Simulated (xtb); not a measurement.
# C2H6O2Si: geometry relaxation (part 1 of 3)

- system: C2H6O2Si
- method: GFN2-xTB (xtb 6.7.1)

The geometry: force field.

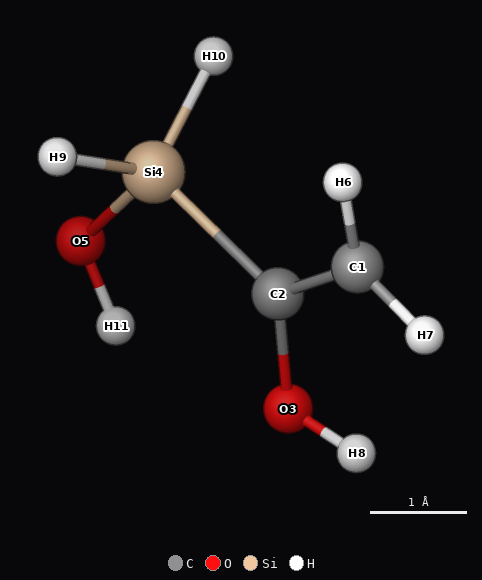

**Figure 1.** The input geometry (ball-and-stick view, seen at a tilt; atoms are numbered from 1 in the order of the input). Bond lengths as drawn: C–C 1.37 Å, C–H 1.06 to 1.08 Å, C–O 1.41 Å, C–Si 1.92 Å, H–O 0.95 to 0.98 Å, H–Si 1.41 to 1.50 Å and O–Si 1.72 Å.

Input file (input.sdf)
```

     RDKit          3D

 11 10  0  0  0  0  0  0  0  0999 V2000
    0.3334   -0.3303    1.6737 C   0  0  0  0  0  0  0  0  0  0  0  0
   -0.1966   -0.2756    0.4078 C   0  0  0  0  0  0  0  0  0  0  0  0
   -1.3417   -1.0218    0.0494 O   0  0  0  0  0  0  0  0  0  0  0  0
    0.6503    0.7463   -0.9812 Si  0  0  0  0  0  4  0  0  0  0  0  0
   -0.2920    0.4836   -2.3911 O   0  0  0  0  0  0  0  0  0  0  0  0
    1.1574    0.3120    1.9485 H   0  0  0  0  0  0  0  0  0  0  0  0
   -0.1481   -0.8731    2.4519 H   0  0  0  0  0  0  0  0  0  0  0  0
   -1.5819   -1.4836    0.8462 H   0  0  0  0  0  0  0  0  0  0  0  0
    0.5529    2.1934   -0.5891 H   0  0  0  0  0  0  0  0  0  0  0  0
    1.9812    0.3112   -1.1719 H   0  0  0  0  0  0  0  0  0  0  0  0
   -1.0497   -0.1190   -2.2236 H   0  0  0  0  0  0  0  0  0  0  0  0
  2  1  2  0
  3  2  1  0
  4  2  1  0
  5  4  1  0
  6  1  1  0
  7  1  1  0
  8  3  1  0
  9  4  1  0
 10  4  1  0
 11  5  1  0
M  END
$$$$
```

File xcontrol
```
$chrg 0
$spin 0
$end
```

Launched with:
```bash
xtb --gfn 2 --ohess --json -I xcontrol --parallel 1 -- input.sdf > out.txt 2> xtb.err
```

Output
```
* xtb version 6.7.1
   ID    Z sym.   atoms
    1    6 C      1, 2
    2    8 O      3, 5
    3   14 Si     4
    4    1 H      6-11

           -------------------------------------------------
          |                Calculation Setup                |
           -------------------------------------------------

          program call               : xtb --gfn 2 --ohess --json -I xcontrol --parallel 1 -- input.sdf
          coordinate file            : input.sdf
          omp threads                :                     1

           -------------------------------------------------
          |                 G F N 2 - x T B                 |
           -------------------------------------------------

      * Hamiltonian:
        H0-scaling (s, p, d)           1.850000    2.230000    2.230000
        zeta-weighting                 0.500000
      * Dispersion:
        s8                             2.700000
        a1                             0.520000
        a2                             5.000000
        s9                             5.000000
      * Repulsion:
        kExp                           1.500000    1.000000
        rExp                           1.000000
      * Coulomb:
        alpha                          2.000000
        third order                    shell-resolved
        anisotropic                    true
        a3                             3.000000
        a5                             4.000000
        cn-shift                       1.200000
        cn-exp                         4.000000
        max-rad                        5.000000

          ...................................................
          :                      SETUP                      :
          :.................................................:
          :  # basis functions                  32          :
          :  # atomic orbitals                  31          :
          :  # shells                           17          :
          :  # electrons                        30          :
          :  max. iterations                   250          :
          :  Hamiltonian                  GFN2-xTB          :
          :  restarted?                      false          :
          :  GBSA solvation                  false          :
          :  PC potential                    false          :
          :  electronic temp.          300.0000000     K    :
          :  accuracy                    1.0000000          :
          :  -> integral cutoff          0.2500000E+02      :
          :  -> integral neglect         0.1000000E-07      :
          :  -> SCF convergence          0.1000000E-05 Eh   :
          :  -> wf. convergence          0.1000000E-03 e    :
          :  Broyden damping             0.4000000          :
          :  net charge                          0          :
          :  unpaired electrons                  0          :
          ...................................................

 iter      E             dE          RMSdq      gap      omega  full diag
   1    -17.2969088 -0.172969E+02  0.619E+00    4.39       0.0  T
   2    -17.3453724 -0.484636E-01  0.322E+00    4.01       1.0  T
   3    -17.3333107  0.120617E-01  0.233E+00    4.36       1.0  T
   4    -17.3533103 -0.199996E-01  0.123E+00    4.16       1.0  T
   5    -17.3549183 -0.160800E-02  0.667E-01    4.18       1.0  T
   6    -17.3549847 -0.663206E-04  0.315E-01    4.16       1.0  T
   7    -17.3554174 -0.432724E-03  0.120E-01    4.15       1.0  T
   8    -17.3554449 -0.275342E-04  0.258E-02    4.15       1.2  T
   9    -17.3554467 -0.177819E-05  0.643E-03    4.15       4.7  T
  10    -17.3554467 -0.401759E-07  0.267E-03    4.15      11.3  T
  11    -17.3554467 -0.163987E-07  0.443E-04    4.15      68.1  T
  12    -17.3554467 -0.235534E-09  0.159E-04    4.15     189.5  T

   *** convergence criteria satisfied after 12 iterations ***

         #    Occupation            Energy/Eh            Energy/eV
      -------------------------------------------------------------
         1        2.0000           -0.7514957             -20.4492
       ...           ...                  ...                  ...
         9        2.0000           -0.4990201             -13.5790
        10        2.0000           -0.4678723             -12.7315
        11        2.0000           -0.4651083             -12.6562
        12        2.0000           -0.4627916             -12.5932
        13        2.0000           -0.4221052             -11.4861
        14        2.0000           -0.4047325             -11.0133
        15        2.0000           -0.3812582             -10.3746 (HOMO)
        16                         -0.2287934              -6.2258 (LUMO)
        17                         -0.1803026              -4.9063
        18                         -0.1673673              -4.5543
        19                         -0.1081194              -2.9421
        20                         -0.0200462              -0.5455
       ...                                ...                  ...
        31                          0.7998711              21.7656
      -------------------------------------------------------------
                  HL-Gap            0.1524647 Eh            4.1488 eV
             Fermi-level           -0.3050258 Eh           -8.3002 eV

 SCC (total)                   0 d,  0 h,  0 min,  0.008 sec
 SCC setup                      ...        0 min,  0.000 sec (  1.185%)
 Dispersion                     ...        0 min,  0.000 sec (  0.759%)
 classical contributions        ...        0 min,  0.000 sec (  0.132%)
 integral evaluation            ...        0 min,  0.001 sec ( 12.916%)
 iterations                     ...        0 min,  0.004 sec ( 55.735%)
 molecular gradient             ...        0 min,  0.002 sec ( 27.934%)
 printout                       ...        0 min,  0.000 sec (  1.157%)

         :::::::::::::::::::::::::::::::::::::::::::::::::::::
         ::                     SUMMARY                     ::
         :::::::::::::::::::::::::::::::::::::::::::::::::::::
         :: total energy             -17.203727885569 Eh    ::
         :: gradient norm              0.103121932346 Eh/a0 ::
         :: HOMO-LUMO gap              4.148776479826 eV    ::
         ::.................................................::
         :: SCC energy               -17.355438903234 Eh    ::
         :: -> isotropic ES            0.059882246268 Eh    ::
         :: -> anisotropic ES          0.003256290655 Eh    ::
         :: -> anisotropic XC          0.003107160531 Eh    ::
         :: -> dispersion             -0.006041625394 Eh    ::
         :: repulsion energy           0.151711017665 Eh    ::
         :: add. restraining           0.000000000000 Eh    ::
         :: total charge               0.000000000000 e     ::
         :::::::::::::::::::::::::::::::::::::::::::::::::::::

      -----------------------------------------------------------
     |                   =====================                   |
     |                        A N C O P T                        |
     |                   =====================                   |
     |               Approximate Normal Coordinate               |
     |                Rational Function Optimizer                |
      -----------------------------------------------------------

          ...................................................
          :                      SETUP                      :
          :.................................................:
          :   optimization level            normal          :
          :   max. optcycles                   200          :
          :   ANC micro-cycles                  20          :
          :   degrees of freedom                27          :
          :.................................................:
          :   RF solver                   davidson          :
          :   write xtbopt.log                true          :
          :   linear?                        false          :
          :   energy convergence         0.5000000E-05 Eh   :
          :   grad. convergence          0.1000000E-02 Eh/α :
          :   maximum RF displ.          1.0000000          :
          :   Hlow (freq-cutoff)         0.1000000E-01      :
          :   Hmax (freq-cutoff)         5.0000000          :
          :   S6 in model hess.         20.0000000          :
          ...................................................

generating ANC from exact Hessian ...
Using Lindh-Hessian (1995)
 Shifting diagonal of input Hessian by    8.1929801503039142E-003
 Lowest  eigenvalues of input Hessian
    0.000000    0.000000    0.000000    0.000000    0.000000    0.000000
    0.010000    0.014018    0.014932    0.018336    0.022683    0.024043
    0.027802    0.034577    0.043508    0.045489    0.046725    0.066479
 Highest eigenvalues
    1.037046    1.108180    1.295064    1.382490    1.471823    1.752728

........................................................................
.............................. CYCLE    1 ..............................
........................................................................

 iter      E             dE          RMSdq      gap      omega  full diag
   1    -17.3554467 -0.173554E+02  0.104E-04    4.15       0.0  T
   2    -17.3554467 -0.261089E-10  0.385E-05    4.15     784.0  T
   3    -17.3554467 -0.778755E-11  0.407E-05    4.15     740.3  T
     SCC iter.                  ...        0 min,  0.001 sec
     gradient                   ...        0 min,  0.002 sec
 * total energy  :   -17.2037279 Eh     change       -0.1106066E-09 Eh
   gradient norm :     0.1031228 Eh/α   predicted     0.0000000E+00 (-100.00%)
   displ. norm   :     0.2162243 α      lambda       -0.1378710E-01
   maximum displ.:     0.1133220 α      in ANC's #11, #16, #18, ...

........................................................................
.............................. CYCLE    2 ..............................
........................................................................

 iter      E             dE          RMSdq      gap      omega  full diag
   1    -17.3778702 -0.173779E+02  0.401E-01    4.44       0.0  T
   2    -17.3779346 -0.643547E-04  0.304E-01    4.43       1.0  T
   3    -17.3779528 -0.181953E-04  0.194E-01    4.44       1.0  T
   4    -17.3780667 -0.113935E-03  0.688E-02    4.43       1.0  T
   5    -17.3780747 -0.795315E-05  0.243E-02    4.43       1.2  T
   6    -17.3780756 -0.887189E-06  0.796E-03    4.43       3.8  T
   7    -17.3780756 -0.866031E-07  0.166E-03    4.43      18.2  T
   8    -17.3780756 -0.309922E-08  0.625E-04    4.43      48.3  T
   9    -17.3780756 -0.189175E-09  0.159E-04    4.43     189.3  T
     SCC iter.                  ...        0 min,  0.003 sec
     gradient                   ...        0 min,  0.002 sec
 * total energy  :   -17.2129362 Eh     change       -0.9208326E-02 Eh
   gradient norm :     0.0450226 Eh/α   predicted    -0.7215842E-02 ( -21.64%)
   displ. norm   :     0.1861583 α      lambda       -0.4540490E-02
   maximum displ.:     0.0839493 α      in ANC's #3, #10, #18, ...

........................................................................
.............................. CYCLE    3 ..............................
........................................................................

 iter      E             dE          RMSdq      gap      omega  full diag
   1    -17.3931212 -0.173931E+02  0.307E-01    4.59       0.0  T
   2    -17.3932042 -0.829833E-04  0.224E-01    4.57       1.0  T
   3    -17.3932507 -0.465187E-04  0.151E-01    4.58       1.0  T
   4    -17.3932808 -0.301152E-04  0.808E-02    4.57       1.0  T
   5    -17.3932916 -0.107980E-04  0.200E-02    4.58       1.5  T
   6    -17.3932918 -0.131002E-06  0.619E-03    4.58       4.9  T
   7    -17.3932918 -0.741079E-07  0.297E-03    4.58      10.1  T
   8    -17.3932919 -0.140403E-07  0.695E-04    4.58      43.4  T
   9    -17.3932919 -0.307836E-09  0.114E-04    4.58     264.1  T
     SCC iter.                  ...        0 min,  0.003 sec
     gradient                   ...        0 min,  0.002 sec
 * total energy  :   -17.2150735 Eh     change       -0.2137256E-02 Eh
   gradient norm :     0.0211009 Eh/α   predicted    -0.2348919E-02 (   9.90%)
   displ. norm   :     0.1183285 α      lambda       -0.8930973E-03
   maximum displ.:     0.0649202 α      in ANC's #9, #2, #7, ...

........................................................................
.............................. CYCLE    4 ..............................
........................................................................

 iter      E             dE          RMSdq      gap      omega  full diag
   1    -17.3904589 -0.173905E+02  0.131E-01    4.53       0.0  T
   2    -17.3904654 -0.648459E-05  0.783E-02    4.53       1.0  T
   3    -17.3904657 -0.343107E-06  0.275E-02    4.53       1.1  T
   4    -17.3904651  0.650537E-06  0.135E-02    4.53       2.2  T
   5    -17.3904661 -0.107810E-05  0.592E-03    4.53       5.1  T
   6    -17.3904662 -0.564530E-07  0.178E-03    4.53      16.9  T
   7    -17.3904662 -0.756554E-09  0.307E-04    4.53      98.1  T
   8    -17.3904662 -0.443876E-10  0.984E-05    4.53     306.5  T
     SCC iter.                  ...        0 min,  0.003 sec
     gradient                   ...        0 min,  0.002 sec
 * total energy  :   -17.2155162 Eh     change       -0.4427447E-03 Eh
   gradient norm :     0.0093212 Eh/α   predicted    -0.4528004E-03 (   2.27%)
   displ. norm   :     0.0499888 α      lambda       -0.2172247E-03
   maximum displ.:     0.0276853 α      in ANC's #11, #2, #15, ...

........................................................................
.............................. CYCLE    5 ..............................
........................................................................
```

The xtb run behind this (11 atoms in its input) took 0.45 s on one thread of Arm Neoverse N1. The host was shared with other jobs, which can slow a run.
